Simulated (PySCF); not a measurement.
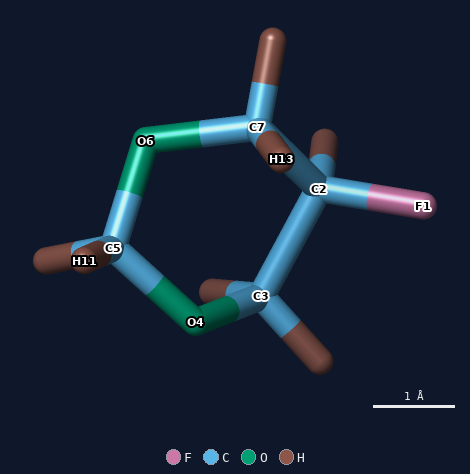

*The structure as given in the input (stick view, seen at a tilt; atoms are numbered from 1 in the order of the input).*

Bond lengths as drawn: C–C 1.54 Å, C–F 1.38 Å, C–H 1.09 to 1.10 Å and C–O 1.39 to 1.41 Å.

## C4H7FO2: geometry relaxation

System: C4H7FO2.
Method: PBE0-D3(BJ)/def2-SVP geometry optimisation from a GFN2-xTB Hessian, gas phase (PySCF 2.14.0).

Output
```
step      E/eV     max force
  0    -11052.25198   0.6507
  1    -11052.27867   0.2328
  2    -11052.27585   0.1930
  3    -11052.28187   0.0670
  4    -11052.28279   0.0376
  5    -11052.28283   0.0597
  6    -11052.28300   0.0145
```

Trajectory as extended XYZ (Å, eV, eV/Å), 7 frames, from step=0 to step=6
```
14
Properties=species:S:1:pos:R:3:forces:R:3 step=0 energy=-11052.25198
F    -2.3267   -0.0049    0.4889    0.0430  -0.0780   0.1200
C    -1.2046   -0.0957   -0.3064    0.1430   0.1820   0.4590
C    -0.3820    1.2035   -0.2266    0.2550  -0.5780   0.1560
O     0.7055    1.0512    0.6576   -0.1070  -0.2940  -0.1470
C     1.6085    0.0844    0.2195   -0.0610  -0.0770  -0.0010
O     0.9889   -1.0607   -0.3157   -0.2070   0.3940   0.0430
C    -0.3127   -1.2431    0.1917    0.1750   0.4150  -0.3110
H    -1.5680   -0.2720   -1.3247    0.0910  -0.0380  -0.2890
H    -0.9946    2.0085    0.1810   -0.2580   0.1610  -0.0220
H    -0.0224    1.4789   -1.2272    0.0360   0.1440  -0.2540
H     2.2160   -0.1741    1.1004    0.1090  -0.0310   0.1270
H     2.2611    0.4722   -0.5813    0.0970   0.0670  -0.1030
H    -0.3148   -1.2363    1.2901   -0.1590  -0.0100   0.2370
H    -0.6549   -2.2123   -0.1697   -0.1570  -0.2570  -0.0130
14
Properties=species:S:1:pos:R:3:forces:R:3 step=1 energy=-11052.27867
F    -2.2745   -0.0024    0.6252    0.1910  -0.0040  -0.1330
C    -1.2220   -0.0898   -0.2659   -0.0010   0.0220   0.0090
C    -0.3749    1.1846   -0.2582   -0.1620   0.1070  -0.0040
O     0.6897    1.0612    0.6492    0.0270  -0.0200  -0.0080
C     1.6085    0.0931    0.2431    0.0110   0.0110  -0.0510
O     0.9775   -0.9888   -0.3852    0.0600   0.0330   0.1660
C    -0.2994   -1.2344    0.1524   -0.0630  -0.0140  -0.0020
H    -1.6482   -0.2576   -1.2729    0.0050   0.0270   0.1000
H    -1.0007    2.0310    0.0733    0.1000  -0.1130  -0.0330
H    -0.0040    1.4054   -1.2805   -0.0530  -0.0380   0.0760
H     2.1507   -0.2167    1.1621   -0.0800   0.0040  -0.1270
H     2.3315    0.4975   -0.4988   -0.0930  -0.0700   0.0880
H    -0.2944   -1.2752    1.2603    0.0310   0.0220  -0.0750
H    -0.6404   -2.2083   -0.2262    0.0270   0.0340  -0.0040
14
Properties=species:S:1:pos:R:3:forces:R:3 step=2 energy=-11052.27585
F    -2.3084   -0.0177    0.5084   -0.1550   0.0280   0.0870
C    -1.1996   -0.0918   -0.2970    0.0090  -0.1030  -0.1630
C    -0.3747    1.1876   -0.2232    0.0200   0.1180  -0.0430
O     0.6986    1.0312    0.6681    0.0190   0.1010   0.0270
C     1.6110    0.0847    0.2195   -0.0090   0.0040   0.0310
O     0.9781   -1.0371   -0.3239    0.0060  -0.1030  -0.1190
C    -0.3135   -1.2309    0.1862   -0.0340  -0.1300   0.1020
H    -1.5447   -0.2631   -1.3320   -0.0220   0.0040   0.0360
H    -1.0117    1.9977    0.1585    0.0210   0.0060   0.0210
H    -0.0165    1.4775   -1.2310    0.0190  -0.0300   0.0310
H     2.2285   -0.1859    1.0942    0.0260   0.0060   0.0630
H     2.2598    0.4859   -0.5825    0.0420   0.0380  -0.0250
H    -0.3404   -1.2258    1.2939    0.0260  -0.0060  -0.0500
H    -0.6671   -2.2130   -0.1613    0.0330   0.0680   0.0020
14
Properties=species:S:1:pos:R:3:forces:R:3 step=3 energy=-11052.28187
F    -2.2800   -0.0054    0.5867    0.0020  -0.0060   0.0120
C    -1.2114   -0.0906   -0.2780   -0.0060   0.0310   0.0320
C    -0.3764    1.1884   -0.2482    0.0290  -0.0580   0.0170
O     0.6944    1.0563    0.6516   -0.0200  -0.0190  -0.0030
C     1.6082    0.0911    0.2364   -0.0020   0.0080   0.0100
O     0.9827   -1.0125   -0.3522   -0.0230   0.0040  -0.0330
C    -0.3048   -1.2362    0.1634    0.0290   0.0250  -0.0150
H    -1.6176   -0.2570   -1.2895   -0.0040  -0.0050  -0.0240
H    -1.0017    2.0187    0.1053   -0.0260   0.0230  -0.0030
H    -0.0128    1.4298   -1.2647    0.0050   0.0090  -0.0250
H     2.1761   -0.1983    1.1399    0.0110  -0.0050   0.0260
H     2.3038    0.4874   -0.5283    0.0240   0.0130  -0.0160
H    -0.3145   -1.2634    1.2688   -0.0100  -0.0030   0.0200
H    -0.6466   -2.2087   -0.2133   -0.0070  -0.0160   0.0020
14
Properties=species:S:1:pos:R:3:forces:R:3 step=4 energy=-11052.28279
F    -2.2654   -0.0026    0.6185    0.0330  -0.0010  -0.0180
C    -1.2155   -0.0889   -0.2700   -0.0250   0.0070   0.0070
C    -0.3765    1.1865   -0.2569   -0.0010  -0.0120   0.0040
O     0.6904    1.0613    0.6482   -0.0050  -0.0030  -0.0090
C     1.6071    0.0936    0.2428    0.0080  -0.0030   0.0070
O     0.9838   -1.0012   -0.3643   -0.0010   0.0060  -0.0060
C    -0.3008   -1.2361    0.1534    0.0040   0.0070  -0.0020
H    -1.6438   -0.2531   -1.2743    0.0060   0.0020   0.0200
H    -0.9999    2.0259    0.0812   -0.0010  -0.0030  -0.0050
H    -0.0100    1.4110   -1.2774   -0.0040  -0.0020   0.0060
H     2.1572   -0.2055    1.1557   -0.0070   0.0020  -0.0080
H     2.3193    0.4903   -0.5077   -0.0030   0.0010   0.0070
H    -0.3067   -1.2744    1.2593   -0.0020  -0.0010  -0.0030
H    -0.6399   -2.2071   -0.2307   -0.0010   0.0000   0.0010
14
Properties=species:S:1:pos:R:3:forces:R:3 step=5 energy=-11052.28283
F    -2.2460    0.0022    0.6552    0.0460  -0.0020  -0.0380
C    -1.2195   -0.0870   -0.2605   -0.0240  -0.0010  -0.0020
C    -0.3769    1.1847   -0.2678   -0.0160   0.0090  -0.0040
O     0.6867    1.0694    0.6423    0.0070  -0.0040  -0.0120
C     1.6055    0.0964    0.2505    0.0130  -0.0010  -0.0040
O     0.9859   -0.9889   -0.3763    0.0090   0.0090   0.0250
C    -0.2964   -1.2366    0.1418   -0.0100   0.0030  -0.0030
H    -1.6739   -0.2489   -1.2544    0.0110   0.0040   0.0410
H    -0.9976    2.0334    0.0537    0.0100  -0.0170  -0.0040
H    -0.0086    1.3892   -1.2922   -0.0090  -0.0050   0.0220
H     2.1338   -0.2123    1.1742   -0.0180   0.0060  -0.0330
H     2.3368    0.4920   -0.4828   -0.0240  -0.0110   0.0240
H    -0.2983   -1.2895    1.2476    0.0030   0.0000  -0.0140
H    -0.6322   -2.2046   -0.2535    0.0020   0.0080   0.0010
14
Properties=species:S:1:pos:R:3:forces:R:3 step=6 energy=-11052.28300
F    -2.2474    0.0019    0.6494    0.0030   0.0000   0.0010
C    -1.2186   -0.0871   -0.2616    0.0050  -0.0050  -0.0070
C    -0.3769    1.1847   -0.2662   -0.0090   0.0110  -0.0030
O     0.6872    1.0683    0.6428    0.0040   0.0020  -0.0010
C     1.6055    0.0960    0.2494    0.0000   0.0000  -0.0040
O     0.9857   -0.9907   -0.3742    0.0060   0.0020   0.0100
C    -0.2969   -1.2363    0.1434   -0.0050  -0.0030  -0.0010
H    -1.6687   -0.2496   -1.2562   -0.0010   0.0010   0.0070
H    -0.9983    2.0317    0.0573    0.0050  -0.0070   0.0000
H    -0.0094    1.3922   -1.2898   -0.0030  -0.0020   0.0060
H     2.1366   -0.2112    1.1710   -0.0050   0.0010  -0.0090
H     2.3338    0.4916   -0.4859   -0.0070  -0.0030   0.0060
H    -0.2997   -1.2876    1.2490    0.0030   0.0000  -0.0050
H    -0.6337   -2.2043   -0.2506    0.0020   0.0030  -0.0010
```

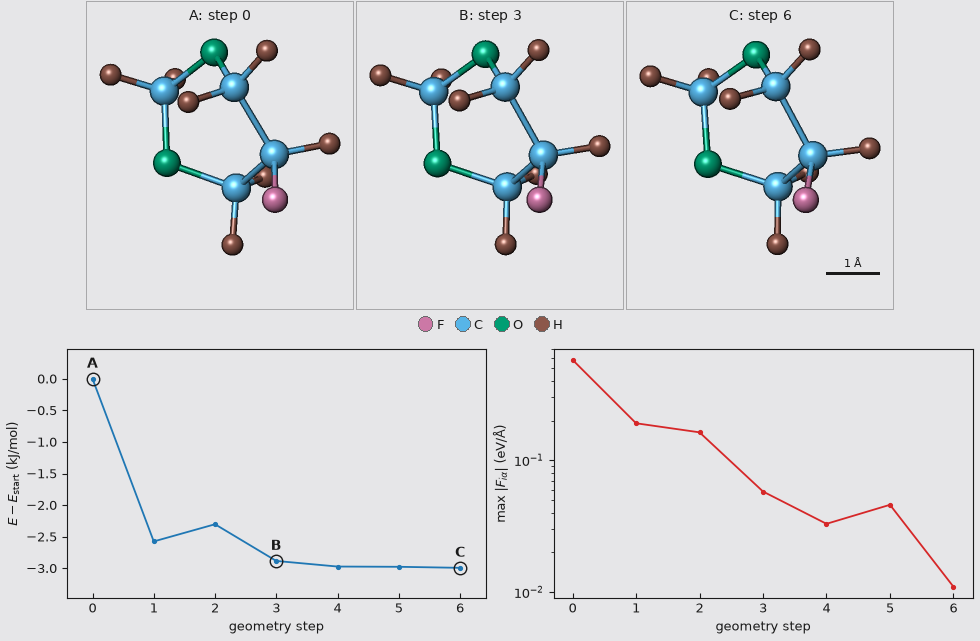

*Frames of the relaxation (ball-and-stick view, seen at a tilt) above the curves, on which the letters mark them (steps are counted from 0).*

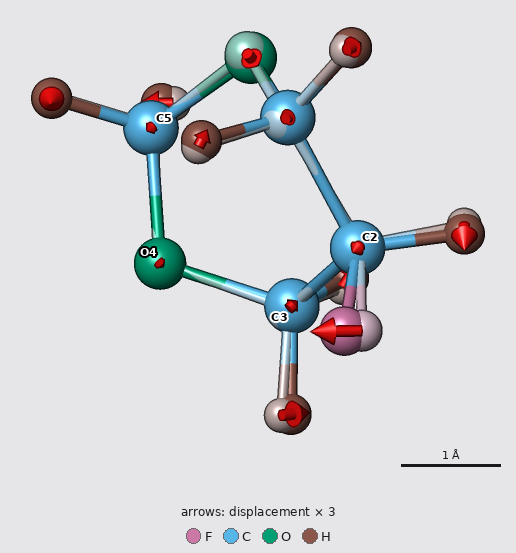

*Start (faint) and end (solid) with the displacements as red arrows, magnified 3 times (ball-and-stick view, seen at a tilt). The two geometries are laid on each other by the best rigid fit.*

The largest move after the best rigid fit is that of F1, 0.18 Å. Largest moves by element: F 0.18 Å, H 0.13 Å, O 0.09 Å, C 0.05 Å. Among the contacts that change: C2–C3 1.540 → 1.525 Å, C3–H10 1.098 → 1.107 Å, C3–H9 1.091 → 1.099 Å, C2–H8 1.095 → 1.104 Å. The energy falls by 2.99 kJ/mol in 6 geometry steps. The largest force component goes from 0.58 to 0.011 eV/Å. (Atoms are counted from 1 in the order of the input.)

This output came from the following input.

The input
```
{"job": {"kind": "geom", "xc": "PBE0", "basis": "def2-SVP", "d3": "d3bj", "grid": 1, "maxiter": 40}, "charge": 0, "multiplicity": 1}
F     -2.326679    -0.004883     0.488934
C     -1.204611    -0.095703    -0.306414
C     -0.382040     1.203468    -0.226556
O      0.705545     1.051202     0.657614
C      1.608518     0.084373     0.219534
O      0.988943    -1.060670    -0.315677
C     -0.312685    -1.243071     0.191717
H     -1.568038    -0.271957    -1.324715
H     -0.994615     2.008513     0.180989
H     -0.022408     1.478925    -1.227241
H      2.215960    -0.174142     1.100441
H      2.261103     0.472157    -0.581262
H     -0.314759    -1.236341     1.290148
H     -0.654912    -2.212343    -0.169678
```

The first line tells a small driver script what to run in PySCF; the rest is the geometry in Å.

Run as:
```bash
OMP_NUM_THREADS=1 python <driver script> task.json out
```

Summary

```tsv
quantity	value
outcome	converged
total energy	−406.163912 hartree
hardware	1 CPU thread, shared host
wall time	48 s
peak memory	0.55 GiB
```

Hardware used: one thread of Arm Neoverse V1. The machine was shared with other jobs.
